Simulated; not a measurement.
## Geometry relaxation, with input and output: RbLuO2 (part 1 of 3)

The run: geometry relaxation of RbLuO2 (P1, 28 atoms in the cell). Method and program: DFT PBEsol, scalar-relativistic, plane waves, PAW, no spin polarisation.

The structure was built on a prototype by a generator; it need not be a known phase. It belongs to a series of runs on one base structure; here: the perfect supercell shaken and relaxed.

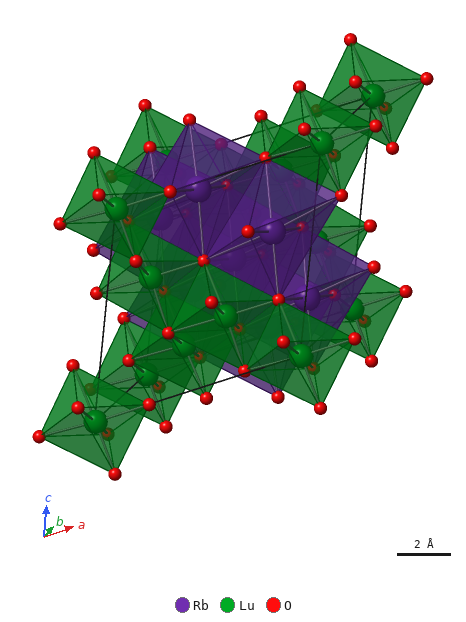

**Figure 1.** The input geometry (polyhedral view of the cell of the calculation, seen slightly off an axis; polyhedra are completed across the faces of the cell).

## Input file
```yaml
crystal:
  lattice:
    - [1.6922114636, -4.8849937184, 6.4281340308]
    - [3.3844229271, 3.9079949778, 6.4281340285]
    - [-5.0766343907, 0.9769987457, 6.4281340292]
  atoms:
    - { symbol: Rb, position: [0.4976425162, 0.5036303117, 0.5000118801] }
    - { symbol: Rb, position: [0.0798731953, 0.6294828686, 0.7953112273] }
    - { symbol: Rb, position: [0.6412783265, 0.784385052, 0.0761790972] }
    - { symbol: Rb, position: [0.2092872677, 0.9284537001, 0.352262655] }
    - { symbol: Rb, position: [0.7824987232, 0.071214698, 0.6352726081] }
    - { symbol: Rb, position: [0.3560090493, 0.2109222674, 0.9344100646] }
    - { symbol: Rb, position: [0.9220291595, 0.3600253826, 0.2167226939] }
    - { symbol: Lu, position: [0.4230270967, 0.8531346824, 0.7245704718] }
    - { symbol: Lu, position: [0.0046058596, 0.0034844811, 0.9969083503] }
    - { symbol: Lu, position: [0.5749442453, 0.1404660191, 0.2859385711] }
    - { symbol: Lu, position: [0.1423274319, 0.2925101458, 0.567673238] }
    - { symbol: Lu, position: [0.7159448797, 0.4281250901, 0.8615144215] }
    - { symbol: Lu, position: [0.2765847984, 0.5795605912, 0.1447068152] }
    - { symbol: Lu, position: [0.8602955351, 0.7175652643, 0.4206822603] }
    - { symbol: O, position: [0.2632984134, 0.2758205182, 0.2738392975] }
    - { symbol: O, position: [0.8507235769, 0.4132418019, 0.5572407378] }
    - { symbol: O, position: [0.4223744045, 0.5480403889, 0.8574003679] }
    - { symbol: O, position: [0.9767910452, 0.7101728361, 0.1363137307] }
    - { symbol: O, position: [0.5639752173, 0.8491897688, 0.4193426214] }
    - { symbol: O, position: [0.1310550717, 0.9878045848, 0.7156738109] }
    - { symbol: O, position: [0.6974962147, 0.1364187216, 0.9923883555] }
    - { symbol: O, position: [0.7388613247, 0.7321985114, 0.7237207307] }
    - { symbol: O, position: [0.2962356665, 0.8685438634, 0.0175119111] }
    - { symbol: O, position: [0.861271422, 0.0107889865, 0.3032143217] }
    - { symbol: O, position: [0.4324930661, 0.1573573158, 0.5867180061] }
    - { symbol: O, position: [0.0042534853, 0.2977835801, 0.8732206002] }
    - { symbol: O, position: [0.5813577498, 0.4447954628, 0.1556936462] }
    - { symbol: O, position: [0.1535014082, 0.5755445129, 0.4351472087] }
basis:
  ecutwfc: 420
  xc_grid: 2
kpoints:
  mp_grid: { grid: [2, 2, 2], shift: [0.5, 0.5, 0.5] }
hamiltonian:
  xc: pbesol
scf:
  occupations: { method: gaussian, width: 0.02 }
output:
  forces: true
  stress: false
  eigenvalues: true
relax:
  adjacent_minimum: "off"
  f_tol: 0.03
  max_steps: 25
```

Run on 8 threads of Arm Neoverse V1, 24 GiB of memory available, shared host.

Launched with:
```bash
dft run input.yaml --threads 8 --pin off --max-ram 14336MiB --backend cpu --events-out ev --progress --plain --runs-dir out
```

## What the program printed
```
Engine: dft, aarch64-unknown-linux-gnu
Pseudopotentials: kind: paw
Pseudopotential: Rb, paw, valence charge 9, recommended cutoff 420 eV (normal), Rb.paw
Pseudopotential: Lu, paw, valence charge 25, recommended cutoff 420 eV (normal), Lu.paw
Pseudopotential: O, paw, valence charge 6, recommended cutoff 420 eV (normal), O.paw
Functional definition: PBEsol
  exchange = pbesol_x
  correlation = pbesol_c
Crystal: 28 atoms, lattice volume = 446.358 Å³
Basis set: ecut = 420 eV, 8703 PW (Γ), exchange–correlation on 120×120×120 points (8 copies of the dense FFT grid, shifted against one another)
Bands: 194, of which v1, the nominal top of the filled ones, is band 161 counted from 1 (160 counted from 0)
Symmetry: 1 space group operations
Space group: P1 (ITA 1), of the structure as read, at distance tolerance 7.6e-5 Å
k-points: 4 of 8 (time reversal used)
Non-local potential: Rb, projectors of the file, l = 0: 3, l = 1: 2, l = 2: 2
Non-local potential: Lu, projectors of the file, l = 0: 3, l = 1: 2, l = 2: 2, l = 3: 3
Non-local potential: O, projectors of the file, l = 0: 2, l = 1: 2, l = 2: 1
PAW form: soft (Blöchl's): semilocal exchange-correlation on the pseudo side does not see the compensation charge
PAW frozen core: Rb, regenerated for the run's functional, and the local potential with it (the file was generated under x = pbe(κ = 0.804, μ = 0.2195149727645171), c = pbe(β = 0.06672455060314922))
PAW frozen core: Lu, regenerated for the run's functional, and the local potential with it (the file was generated under x = pbe(κ = 0.804, μ = 0.2195149727645171), c = pbe(β = 0.06672455060314922))
PAW frozen core: O, regenerated for the run's functional, and the local potential with it (the file was generated under x = pbe(κ = 0.804, μ = 0.2195149727645171), c = pbe(β = 0.06672455060314922))
PAW one-centre angular grid: Rb, 110 points (default); XC on 64 Gauss nodes
PAW one-centre angular grid: Lu, 590 points (default); XC on 64 Gauss nodes
PAW one-centre angular grid: O, 110 points (default); XC on 64 Gauss nodes
Initial density: superposition of atomic densities (neutral atoms: chi_scale 0, normalization atom), corrected by the library's trained network
Initial wavefunctions: pseudopotential atomic-orbital guess
Functional: x = pbesol(κ = 0.804, μ = 0.12345679012345678), c = pbesol(β = 0.046)
SCF iter   1: F=—  HF=-132691.985684 eV  |F-HF|=—  |Δ(HF+E_count)|=         —  Δρ=1.52e-2  dr2=9.18e-1  ethr=1.77e-3  ⟨swp⟩=9.0  Hψ=3980  notcnv=0  defer=56
preconditioner: auto → Resta (q_TF=auto, 2.584 Å⁻¹)  ε∞=5.6  [insulator: Δε(μ)=3.415 eV  Ē_g=14.456 eV  σ=0.020 eV  W_gap=1.00  n_scr=130 (ndim 8)  ℏωp=30.8 eV  f_vac=0.030  D(μ)=0.00/eV (n_scr^D=0)  ε∞_Penn≈5.6]
SCF iter   2: F=—  HF=-132691.766055 eV  |F-HF|=—  |Δ(HF+E_count)|=   2.20e-1  Δρ=3.80e-3  dr2=3.22e-2  ethr=2.85e-4  ⟨swp⟩=3.2  Hψ=1940  notcnv=0  defer=110
SCF iter   3: F=—  HF=-132691.759927 eV  |F-HF|=—  |Δ(HF+E_count)|=   6.13e-3  Δρ=1.21e-3  dr2=4.87e-3  ethr=9.98e-6  ⟨swp⟩=2.2  Hψ=1258  notcnv=0  defer=110
SCF iter   4: F=—  HF=-132691.758763 eV  |F-HF|=—  |Δ(HF+E_count)|=   1.16e-3  Δρ=4.93e-4  dr2=7.69e-4  ethr=1.51e-6  ⟨swp⟩=2.8  Hψ=1469  notcnv=0  defer=110
SCF iter   5: F=—  HF=-132691.758520 eV  |F-HF|=—  |Δ(HF+E_count)|=   2.43e-4  Δρ=1.77e-4  dr2=9.85e-5  ethr=2.39e-7  ⟨swp⟩=3.0  Hψ=1730  notcnv=0  defer=110
SCF iter   6: F=—  HF=-132691.758528 eV  |F-HF|=—  |Δ(HF+E_count)|=   7.94e-6  Δρ=1.19e-4  dr2=5.60e-5  ethr=6.99e-9  ⟨swp⟩=16.8  Hψ=6844  notcnv=0
SCF iter   7: F=-132691.758529 eV  HF=-132691.758543 eV  |F-HF|=1.46e-5  |Δ(HF+E_count)|=   1.53e-5  Δρ=6.35e-5  dr2=1.88e-5  ethr=6.99e-9  ⟨swp⟩=7.8  Hψ=5326  notcnv=0
SCF 1 converged in 7 iterations: F = -132691.758529 eV  dr2 = 1.88e-5
  greatest PAW one-centre occupation: 0.998 electrons in one spin orbital (limit 2), on the Lu atom at site 13 (counted from 0), in its partial waves of l = 0
relax step   1: F+E_penalty+E_count = -132691.75852868 eV  Δ(F+E_penalty+E_count) = +0.000e0 eV  max|allowed force component| = 1.285e0 eV/Å  Δτ_max = 0.0000 Å  (7 SCF iters, dr2 threshold 2.25e-5 eV, accepted)
Initial density: handed on by an earlier stage of this run
Initial wavefunctions: those handed on with the density
iter 1 solved again at ethr=6.42e-4 eV; its pass at ethr=3.10e-3 eV (dr2=2.07e0 eV) is discarded
SCF iter   1: F=—  HF=-132692.420365 eV  |F-HF|=—  |Δ(HF+E_count)|=         —  Δρ=2.09e-2  dr2=2.08e0  ethr=6.42e-4  ⟨swp⟩=2.0  Hψ=4627  notcnv=0  defer=103
preconditioner: auto → Resta (q_TF=auto, 2.584 Å⁻¹)  ε∞=5.5  [insulator: Δε(μ)=3.446 eV  Ē_g=14.494 eV  σ=0.020 eV  W_gap=1.00  n_scr=130 (ndim 8)  ℏωp=30.8 eV  f_vac=0.028  D(μ)=0.00/eV (n_scr^D=0)  ε∞_Penn≈5.5]
SCF iter   2: F=—  HF=-132691.928154 eV  |F-HF|=—  |Δ(HF+E_count)|=   4.92e-1  Δρ=8.10e-3  dr2=2.93e-1  ethr=6.42e-4  ⟨swp⟩=4.0  Hψ=1309  notcnv=0  defer=103
SCF iter   3: F=—  HF=-132691.857192 eV  |F-HF|=—  |Δ(HF+E_count)|=   7.10e-2  Δρ=4.02e-3  dr2=5.75e-2  ethr=9.09e-5  ⟨swp⟩=5.0  Hψ=1606  notcnv=0  defer=110
SCF iter   4: F=—  HF=-132691.849522 eV  |F-HF|=—  |Δ(HF+E_count)|=   7.67e-3  Δρ=2.04e-3  dr2=1.30e-2  ethr=1.79e-5  ⟨swp⟩=4.0  Hψ=1816  notcnv=0  defer=110
SCF iter   5: F=—  HF=-132691.848029 eV  |F-HF|=—  |Δ(HF+E_count)|=   1.49e-3  Δρ=6.59e-4  dr2=2.37e-3  ethr=4.05e-6  ⟨swp⟩=2.0  Hψ=1120  notcnv=0  defer=110
SCF iter   6: F=—  HF=-132691.847796 eV  |F-HF|=—  |Δ(HF+E_count)|=   2.32e-4  Δρ=2.95e-4  dr2=5.07e-4  ethr=7.36e-7  ⟨swp⟩=3.2  Hψ=1797  notcnv=0  defer=110
SCF iter   7: F=—  HF=-132691.847548 eV  |F-HF|=—  |Δ(HF+E_count)|=   2.48e-4  Δρ=1.03e-4  dr2=6.69e-5  ethr=1.57e-7  ⟨swp⟩=3.0  Hψ=1631  notcnv=0  defer=110
SCF iter   8: F=-132691.847532 eV  HF=-132691.847546 eV  |F-HF|=1.38e-5  |Δ(HF+E_count)|=   2.42e-6  Δρ=6.76e-5  dr2=2.13e-5  ethr=2.08e-8  ⟨swp⟩=17.0  Hψ=6537  notcnv=0
SCF 2 converged in 8 iterations: F = -132691.847532 eV  dr2 = 2.13e-5
  greatest PAW one-centre occupation: 0.998 electrons in one spin orbital (limit 2), on the Lu atom at site 9 (counted from 0), in its partial waves of l = 0
relax step   2: F+E_penalty+E_count = -132691.84753189 eV  Δ(F+E_penalty+E_count) = -8.900e-2 eV  max|allowed force component| = 1.383e0 eV/Å  Δτ_max = 0.1952 Å  (8 SCF iters, dr2 threshold 1.00e-4 eV, accepted)
SCF iter   1: F=—  HF=-132692.532681 eV  |F-HF|=—  |Δ(HF+E_count)|=         —  Δρ=1.26e-2  dr2=7.56e-1  ethr=2.17e-3  ⟨swp⟩=7.0  Hψ=2635  notcnv=0  defer=24
preconditioner: auto → Resta (q_TF=auto, 2.584 Å⁻¹)  ε∞=5.5  [insulator: Δε(μ)=3.605 eV  Ē_g=14.508 eV  σ=0.020 eV  W_gap=1.00  n_scr=130 (ndim 8)  ℏωp=30.8 eV  f_vac=0.026  D(μ)=0.00/eV (n_scr^D=0)  ε∞_Penn≈5.5]
SCF iter   2: F=—  HF=-132692.332579 eV  |F-HF|=—  |Δ(HF+E_count)|=   2.00e-1  Δρ=4.80e-3  dr2=1.10e-1  ethr=2.35e-4  ⟨swp⟩=4.0  Hψ=1587  notcnv=0  defer=110
SCF iter   3: F=—  HF=-132692.306773 eV  |F-HF|=—  |Δ(HF+E_count)|=   2.58e-2  Δρ=2.28e-3  dr2=1.69e-2  ethr=3.41e-5  ⟨swp⟩=5.0  Hψ=1352  notcnv=0  defer=110
SCF iter   4: F=—  HF=-132692.303238 eV  |F-HF|=—  |Δ(HF+E_count)|=   3.54e-3  Δρ=1.22e-3  dr2=4.50e-3  ethr=5.24e-6  ⟨swp⟩=3.5  Hψ=1711  notcnv=0  defer=110
SCF iter   5: F=—  HF=-132692.302645 eV  |F-HF|=—  |Δ(HF+E_count)|=   5.93e-4  Δρ=3.78e-4  dr2=5.98e-4  ethr=1.40e-6  ⟨swp⟩=3.0  Hψ=1595  notcnv=0  defer=110
SCF iter   6: F=—  HF=-132692.302104 eV  |F-HF|=—  |Δ(HF+E_count)|=   5.40e-4  Δρ=1.88e-4  dr2=2.12e-4  ethr=1.86e-7  ⟨swp⟩=3.0  Hψ=1916  notcnv=0  defer=110
SCF iter   7: F=-132692.302118 eV  HF=-132692.302127 eV  |F-HF|=9.26e-6  |Δ(HF+E_count)|=   2.28e-5  Δρ=7.15e-5  dr2=3.15e-5  ethr=3.11e-8  ⟨swp⟩=14.0  Hψ=5848  notcnv=0
SCF 3 converged in 7 iterations: F = -132692.302118 eV  dr2 = 3.15e-5
  greatest PAW one-centre occupation: 0.998 electrons in one spin orbital (limit 2), on the Lu atom at site 7 (counted from 0), in its partial waves of l = 0
relax step   3: F+E_penalty+E_count = -132692.30211793 eV  Δ(F+E_penalty+E_count) = -4.546e-1 eV  max|allowed force component| = 4.169e-2 eV/Å  Δτ_max = 0.0863 Å  (7 SCF iters, dr2 threshold 1.00e-4 eV, accepted)
iter 1 solved again at ethr=9.78e-9 eV; its pass at ethr=3.10e-3 eV (dr2=3.15e-5 eV) is discarded
SCF iter   1: F=—  HF=-132692.302126 eV  |F-HF|=—  |Δ(HF+E_count)|=         —  Δρ=7.15e-5  dr2=3.15e-5  ethr=9.78e-9  ⟨swp⟩=1.0  Hψ=1824  notcnv=0
preconditioner: auto → Resta (q_TF=auto, 2.584 Å⁻¹)  ε∞=5.5  [insulator: Δε(μ)=3.622 eV  Ē_g=14.502 eV  σ=0.020 eV  W_gap=1.00  n_scr=130 (ndim 8)  ℏωp=30.8 eV  f_vac=0.026  D(μ)=0.00/eV (n_scr^D=0)  ε∞_Penn≈5.5]
SCF iter   2: F=—  HF=-132692.302127 eV  |F-HF|=—  |Δ(HF+E_count)|=   1.43e-6  Δρ=4.02e-5  dr2=1.52e-5  ethr=9.78e-9  ⟨swp⟩=2.0  Hψ=1022  notcnv=0
SCF iter   3: F=—  HF=-132692.302128 eV  |F-HF|=—  |Δ(HF+E_count)|=   8.54e-7  Δρ=2.54e-5  dr2=7.04e-6  ethr=4.73e-9  ⟨swp⟩=2.0  Hψ=1056  notcnv=0
SCF iter   4: F=—  HF=-132692.302129 eV  |F-HF|=—  |Δ(HF+E_count)|=   1.40e-6  Δρ=2.37e-5  dr2=2.19e-6  ethr=2.19e-9  ⟨swp⟩=2.2  Hψ=1443  notcnv=0
SCF iter   5: F=-132692.302129 eV  HF=-132692.302129 eV  |F-HF|=2.30e-8  |Δ(HF+E_count)|=   8.07e-7  Δρ=5.36e-6  dr2=8.34e-8  ethr=3.11e-11  ⟨swp⟩=9.2  Hψ=5874  notcnv=0
SCF 4 converged in 5 iterations: F = -132692.302129 eV  dr2 = 8.34e-8
relax step   4: F+E_penalty+E_count = -132692.30212855 eV  Δ(F+E_penalty+E_count) = -1.062e-5 eV  max|allowed force component| = 4.139e-2 eV/Å  Δτ_max = 0.0000 Å  (5 SCF iters, accepted)
SCF iter   1: F=—  HF=-132692.304649 eV  |F-HF|=—  |Δ(HF+E_count)|=         —  Δρ=5.38e-4  dr2=1.01e-3  ethr=6.27e-6  ⟨swp⟩=5.0  Hψ=1512  notcnv=0  defer=110
SCF iter   2: F=—  HF=-132692.304315 eV  |F-HF|=—  |Δ(HF+E_count)|=   3.34e-4  Δρ=2.33e-4  dr2=1.94e-4  ethr=3.15e-7  ⟨swp⟩=2.0  Hψ=1539  notcnv=0  defer=110
SCF iter   3: F=—  HF=-132692.304272 eV  |F-HF|=—  |Δ(HF+E_count)|=   4.26e-5  Δρ=9.31e-5  dr2=2.33e-5  ethr=6.04e-8  ⟨swp⟩=2.0  Hψ=1254  notcnv=0  defer=110
SCF iter   4: F=—  HF=-132692.302882 eV  |F-HF|=—  |Δ(HF+E_count)|=   1.39e-3  Δρ=6.06e-5  dr2=1.40e-5  ethr=7.23e-9  ⟨swp⟩=3.2  Hψ=1907  notcnv=0  defer=110
SCF iter   5: F=—  HF=-132692.302879 eV  |F-HF|=—  |Δ(HF+E_count)|=   3.03e-6  Δρ=1.59e-5  dr2=8.84e-7  ethr=4.35e-9  ⟨swp⟩=2.0  Hψ=1170  notcnv=0  defer=110
SCF iter   6: F=—  HF=-132692.302879 eV  |F-HF|=—  |Δ(HF+E_count)|=   1.72e-9  Δρ=6.63e-6  dr2=2.20e-7  ethr=2.74e-10  ⟨swp⟩=3.5  Hψ=1921  notcnv=0  defer=110
SCF iter   7: F=—  HF=-132692.302878 eV  |F-HF|=—  |Δ(HF+E_count)|=   2.36e-8  Δρ=4.93e-6  dr2=9.34e-8  ethr=3.11e-11  ⟨swp⟩=16.0  Hψ=5175  notcnv=0
SCF iter   8: F=-132692.302878 eV  HF=-132692.302878 eV  |F-HF|=1.02e-8  |Δ(HF+E_count)|=   6.21e-8  Δρ=2.01e-6  dr2=1.58e-8  ethr=2.90e-11  ⟨swp⟩=6.0  Hψ=3693  notcnv=0
SCF 5 converged in 8 iterations: F = -132692.302878 eV  dr2 = 1.58e-8
  greatest PAW one-centre occupation: 0.998 electrons in one spin orbital (limit 2), on the Lu atom at site 11 (counted from 0), in its partial waves of l = 0
relax step   5: F+E_penalty+E_count = -132692.30287842 eV  Δ(F+E_penalty+E_count) = -7.499e-4 eV  max|allowed force component| = 1.092e-3 eV/Å  Δτ_max = 0.0054 Å  (8 SCF iters, accepted)
```

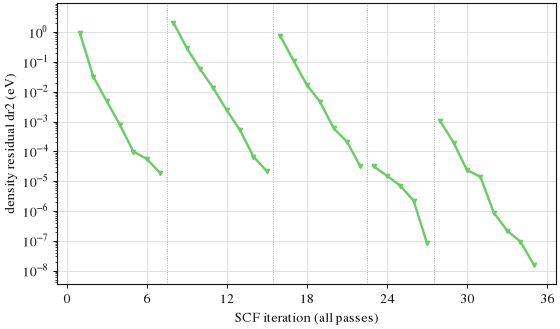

**Figure 2.** Convergence of the self-consistent field: density residual dr2 against the SCF iteration. The dotted lines part the SCF passes of the relaxation: geometry steps, rejected trials and re-solves on a re-selected basis. The 5 passes take 5 to 8 iterations each, 35 in all.

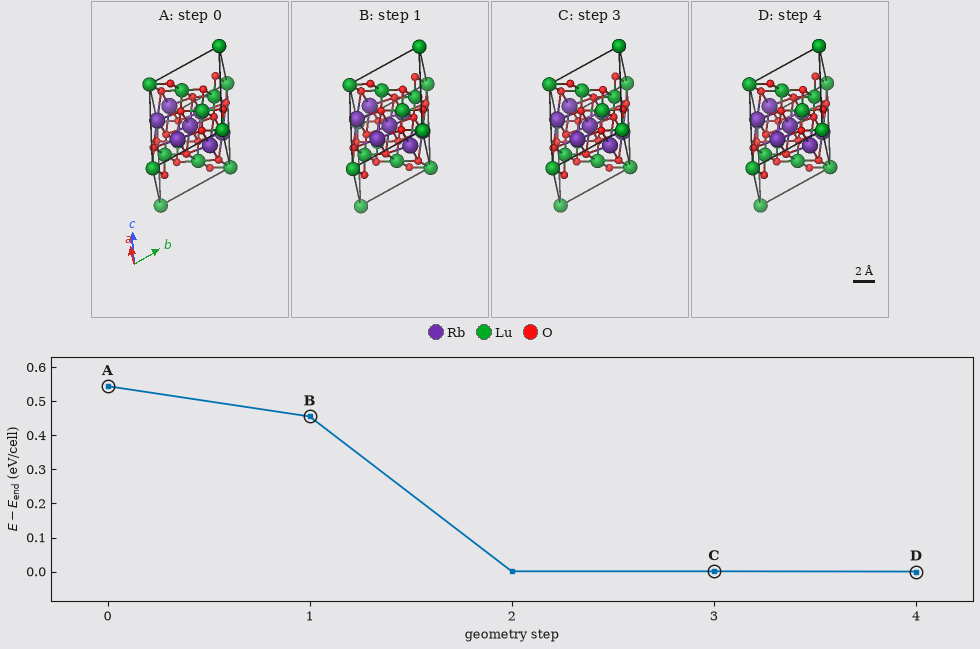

**Figure 3.** Frames of the relaxation (ball-and-stick view of the cell of the calculation, seen at an oblique angle) above the curves, on which the letters mark them (the first geometry is step 0 here and step 1 in the log).

The PBEsol relaxation behind this (28 atoms in its input) took 68 s on 8 threads of Arm Neoverse V1. The machine was shared, so the time is rough. The program was a development build.
